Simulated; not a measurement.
# revPBE/STO-3G run of GeF2 (SMILES [F][Ge][F])

What is the electronic atomisation energy of GeF2 at revPBE/STO-3G? 

The results are computed with an electronic-structure code.

50 further runs of the same task are left out: 17 that didn't finish, 33 set aside as unsound or not needed.

## (1) The molecule

GeF2: 3 atoms, total charge 0, spin state singlet. As SMILES, `[F][Ge][F]`. Geometry: a GFN2-xTB relaxation, a rough one for these elements and not checked as a minimum.

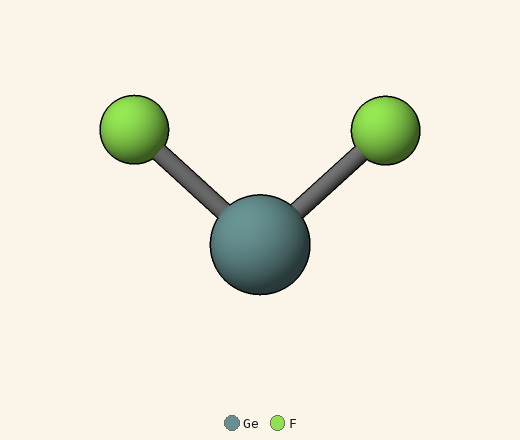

The structure, seen from a chosen angle (germanium teal, fluorine green).

## (2) A single-point energy at revPBE/STO-3G

Input file input.yaml:

```yaml
crystal:
  periodic: [false, false, false]
  atoms:
    - symbol: Ge
      position_ang: [0.004500, -0.007920, -0.812340]
    - symbol: F
      position_ang: [1.320810, -0.018750, 0.415140]
    - symbol: F
      position_ang: [-1.325320, 0.026670, 0.397200]
basis:
  gaussian: {orbitals: STO-3G}
accuracy: high
total_charge: 0
hamiltonian: {xc: {name: revPBE}}
```

Command:

```bash
$ dft run input.yaml --threads 1 --pin off --max-ram 2610MiB --events-out events.jsonl --progress --plain --runs-dir runs
```

What it wrote:

```text
Warning: RAYON_NUM_THREADS=1 ignored (pool sized by the plan → 1); use --threads N
Functional definition: revPBE
  name "revPBE"
  parameter kappa = 1.245
  parameter beta = 0.06672455060314922
  exchange = pbe_x(kappa = kappa, mu = beta*pi^2/3)
  correlation = pbe_c(beta = beta)
423 factors; integrals over basis functions are off by at most 4.6e-9 eV
mean field evaluation 1: about -61100.1305 eV, gradient 1.9e2 eV
mean field evaluation 2: about -61116.5016 eV, gradient 1.0e2 eV
mean field evaluation 4: about -61213.5458 eV, gradient 1.4e1 eV
mean field evaluation 8: about -61214.2752 eV, gradient 2.7e0 eV
mean field evaluation 16: about -61214.2686 eV, gradient 1.8e-4 eV
mean field evaluation 32: about -61164.6314 eV, gradient 6.2e1 eV
mean field -61214.26856407 eV, -2249.5828772083 hartree, gradient 2.8e-8 eV, S^2 0.000000; 0 other end points of the search recorded, 0 dependent functions left out
reference -61214.26856572 eV, -2249.5828772686 hartree; 25, 25 occupied and 3, 3 virtual orbitals, 423 factors
Total energy: -61214.26856572 eV, -2249.5828772686 hartree
```

It took 1.4 s on 1 thread of Arm Neoverse V1, shared host; peak memory 0.092 GiB.

## (3) The F atom at the same level

Input file molecule.yaml:

```yaml
crystal:
  periodic: [false, false, false]
  atoms:
    - {symbol: F, position_ang: [0.000000, 0.000000, 0.000000]}
basis:
  gaussian:
    orbitals: STO-3G
hamiltonian:
  xc: {name: revPBE}
magnetization:
  spin_polarized: true
  initial_magnetization: 1
accuracy: high
```

Command:

```bash
$ dft run molecule.yaml --threads 1 --pin off --max-ram 2610MiB --events-out events.jsonl --progress --plain --runs-dir runs
```

What it wrote:

```text
Warning: RAYON_NUM_THREADS=1 ignored (pool sized by the plan → 1); use --threads N
Functional definition: revPBE
  name "revPBE"
  parameter kappa = 1.245
  parameter beta = 0.06672455060314922
  exchange = pbe_x(kappa = kappa, mu = beta*pi^2/3)
  correlation = pbe_c(beta = beta)
15 factors; integrals over basis functions are off by at most 1.2e-9 eV
mean field evaluation 1: about -2673.3452 eV, gradient 6.4e-12 eV
mean field evaluation 2: about -2673.3458 eV, gradient 5.3e-11 eV
mean field evaluation 4: about -2673.3458 eV, gradient 0.0e0 eV
mean field evaluation 8: about -2673.3458 eV, gradient 2.8e-2 eV
mean field evaluation 16: about -2673.3458 eV, gradient 3.1e-12 eV
mean field -2673.34579578 eV, -98.2436459360 hartree, gradient 2.5e-24 eV, S^2 0.750000; 5 other end points of the search recorded, 0 dependent functions left out
reference -2673.34579615 eV, -98.2436459498 hartree; 5, 4 occupied and 0, 1 virtual orbitals, 15 factors
Total energy: -2673.34579615 eV, -98.2436459498 hartree
```

It took 0.67 s on 1 thread of Arm Neoverse V1, shared host.

## (4) The Ge atom

Input file job.yaml:

```yaml
basis:
  gaussian:
    orbitals: STO-3G
crystal:
  periodic: [false, false, false]
  atoms:
    - {symbol: Ge, position_ang: [0.000000, 0.000000, 0.000000]}
accuracy: high
hamiltonian:
  xc: {name: revPBE}
magnetization:
  spin_polarized: true
  initial_magnetization: 2
```

Command:

```bash
$ dft run job.yaml --threads 1 --pin off --max-ram 2610MiB --events-out events.jsonl --progress --plain --runs-dir runs
```

What it wrote:

```text
Warning: RAYON_NUM_THREADS=1 ignored (pool sized by the plan → 1); use --threads N
Functional definition: revPBE
  name "revPBE"
  parameter kappa = 1.245
  parameter beta = 0.06672455060314922
  exchange = pbe_x(kappa = kappa, mu = beta*pi^2/3)
  correlation = pbe_c(beta = beta)
138 factors; integrals over basis functions are off by at most 4.5e-9 eV
mean field evaluation 1: about -55701.5428 eV, gradient 1.4e1 eV
mean field evaluation 2: about -55852.9287 eV, gradient 3.0e1 eV
mean field evaluation 4: about -55702.3837 eV, gradient 5.9e0 eV
mean field evaluation 8: about -55702.4133 eV, gradient 5.7e0 eV
mean field evaluation 16: about -55856.0815 eV, gradient 1.8e-1 eV
mean field evaluation 32: about -55808.8197 eV, gradient 6.5e-2 eV
mean field evaluation 64: about -55850.4612 eV, gradient 6.6e-1 eV
mean field evaluation 96: about -55855.3573 eV, gradient 4.0e-2 eV
mean field evaluation 128: about -55775.9274 eV, gradient 2.1e1 eV
mean field evaluation 160: about -55855.8767 eV, gradient 6.2e-1 eV
mean field evaluation 192: about -55855.9891 eV, gradient 6.7e-2 eV
mean field -55856.08282659 eV, -2052.6731832645 hartree, gradient 7.2e-9 eV, S^2 2.284597; 8 other end points of the search recorded, 0 dependent functions left out
reference -55856.08282859 eV, -2052.6731833380 hartree; 17, 15 occupied and 1, 3 virtual orbitals, 138 factors
Total energy: -55856.08282859 eV, -2052.6731833380 hartree
```

Wall time 5.7 s (1 thread of Arm Neoverse V1, shared host).

## (5) Results

Level: revPBE/STO-3G.

| quantity | value |
| --- | --- |
| molecule: total energy | -2249.58288 Eh |
| F atom: total energy | -98.24365 Eh |
| F atom: ⟨S²⟩ | 0.750 |
| Ge atom: total energy | -2052.67318 Eh |
| Ge atom: ⟨S²⟩ | 2.285 |
| electronic atomisation energy | 11.494 eV |

What this shows: Taking the molecule apart into free atoms costs 11.49 eV (1109 kJ/mol), before zero-point energy and without spin-orbit coupling. In a minimal basis such a difference can be off by several eV, whatever the method. ⟨S²⟩ (Ge atom) is 2.28 where a pure triplet has 2.00: the reference is spin-contaminated.
